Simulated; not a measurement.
# C3H6Se: ladder of methods at one geometry, by script

A script is to give a ladder of methods at one geometry; the system is C3H6Se.

All numbers are computed with the Python package of the program. The levels of theory stand in the script.

## 1. The structure

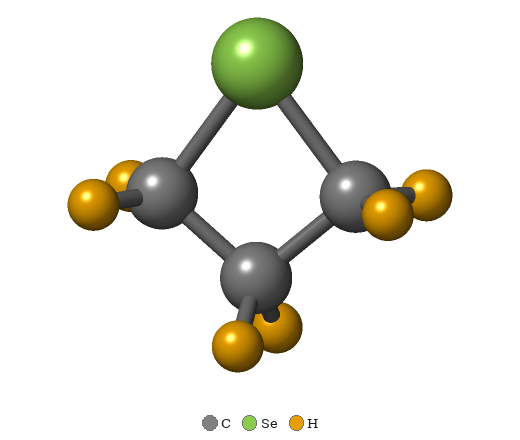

The structure that the script starts from, seen from a chosen angle (carbon grey, selenium green, hydrogen amber).

The script holds or builds the structure itself.

## 2. The code

Input file run_methods.py:

```python
"""One geometry of C3H6Se, method by method."""

import dft

BASIS = "def2-SVP"


def main() -> None:
    geometry_ang = [
        ("C", (-0.445, 0.3454, -0.341)),
        ("C", (-0.2948, -1.1163, -0.2652)),
        ("Se", (1.2262, -1.0383, 0.8935)),
        ("C", (0.7462, 0.7883, 0.5388)),
        ("H", (-0.3565, 0.7572, -1.4085)),
        ("H", (-1.4685, 0.7175, 0.08)),
        ("H", (-0.0078, -1.5582, -1.2444)),
        ("H", (-1.1084, -1.6062, 0.2205)),
        ("H", (0.3405, 1.3061, 1.5117)),
        ("H", (1.4511, 1.3533, 0.0176)),
    ]
    molecule = dft.Crystal.molecule()
    for symbol, xyz in geometry_ang:
        molecule = molecule.atom(symbol, xyz)

    setup = molecule.calculation().basis(gaussian=BASIS)

    methods = ["mp2", "ccsd", "ccsd_t"]
    reports = [setup.correlation(m).run(threads=1).report for m in methods]
    print(f"Hartree-Fock reference {reports[0]['reference_energy_ev'] / 27.211386246:.6f} Ha")
    best = reports[-1]["free_energy_ev"] - reports[-1]["reference_energy_ev"]
    for method, each in zip(methods, reports):
        gained = each["free_energy_ev"] - each["reference_energy_ev"]
        print(f"{method:8s} total {each['free_energy_ev'] / 27.211386246:.6f} Ha  correlation {gained:9.4f} eV  ({100 * gained / best:.1f} % of the last)")


if __name__ == "__main__":
    main()
```

## 3. The input behind the calls

The engine receives this input (first run):

```yaml
crystal:
  periodic: [false, false, false]
  atoms:
    - { symbol: C, position_ang: [-0.445, 0.3454, -0.341] }
    - { symbol: C, position_ang: [-0.2948, -1.1163, -0.2652] }
    - { symbol: Se, position_ang: [1.2262, -1.0383, 0.8935] }
    - { symbol: C, position_ang: [0.7462, 0.7883, 0.5388] }
    - { symbol: H, position_ang: [-0.3565, 0.7572, -1.4085] }
    - { symbol: H, position_ang: [-1.4685, 0.7175, 0.08] }
    - { symbol: H, position_ang: [-0.0078, -1.5582, -1.2444] }
    - { symbol: H, position_ang: [-1.1084, -1.6062, 0.2205] }
    - { symbol: H, position_ang: [0.3405, 1.3061, 1.5117] }
    - { symbol: H, position_ang: [1.4511, 1.3533, 0.0176] }
basis:
  gaussian:
    orbitals: def2-SVP
correlation:
  method: mp2
```

## 4. Launch

The run is started by

```
python run_methods.py
```

Standard output:

```text
Hartree-Fock reference -2516.504866 Ha
mp2      total -2517.162225 Ha  correlation  -17.8876 eV  (91.7 % of the last)
ccsd     total -2517.199908 Ha  correlation  -18.9131 eV  (97.0 % of the last)
ccsd_t   total -2517.221674 Ha  correlation  -19.5053 eV  (100.0 % of the last)
```

It took 32 s on 1 thread of Arm Neoverse V2, shared host; peak memory 0.54 GiB.

## 5. What changed from run to run

The engine's inputs for the other runs:

Run 2, against run 1:

```diff
@@ -18 +18 @@
-  method: mp2
+  method: ccsd
```

Run 3, against run 1:

```diff
@@ -18 +18 @@
-  method: mp2
+  method: ccsd_t
```

Lines on the test bed's own set-up are left out of the output.

## 6. The runs side by side

From the records of these 3 runs:

| run | method | energy (eV) | iterations in all | CPU time (s) |
| --- | --- | --- | --- | --- |
| 1 | mp2 | -68495.4735 | 12 | 2.1 |
| 2 | ccsd | -68496.4990 | 18 | 9.8 |
| 3 | ccsd_t | -68497.0912 | 18 | 19 |

Correlation energies (total less mean field):

| method | correlation (eV) | share of the last | miss against the last (eV) | CPU time (s) |
| --- | --- | --- | --- | --- |
| mp2 | -17.888 | 91.7 % | +1.618 | 2.1 |
| ccsd | -18.913 | 97.0 % | +0.592 | 9.8 |
| ccsd_t | -19.505 | 100.0 % | +0.000 | 19 |

## 7. Results

| quantity | value |
| --- | --- |
| runs compared | 3 |
| correlation energy, last run | -19.505 eV |

mp2 catches 92 % of the correlation energy of ccsd_t. The dearest, run 3 (ccsd_t), took some 9.4 times as long as run 1 (mp2). Caveats:
- The geometry is a force-field or estimated start, not a minimum of this method, and the basis set is short of its limit. A lower total doesn't mark the better method: functionals have no common bound, and MP2 and coupled cluster aren't variational.
- Inner cores stay frozen; a filled d shell under the valence of the heavier atoms is correlated with it.
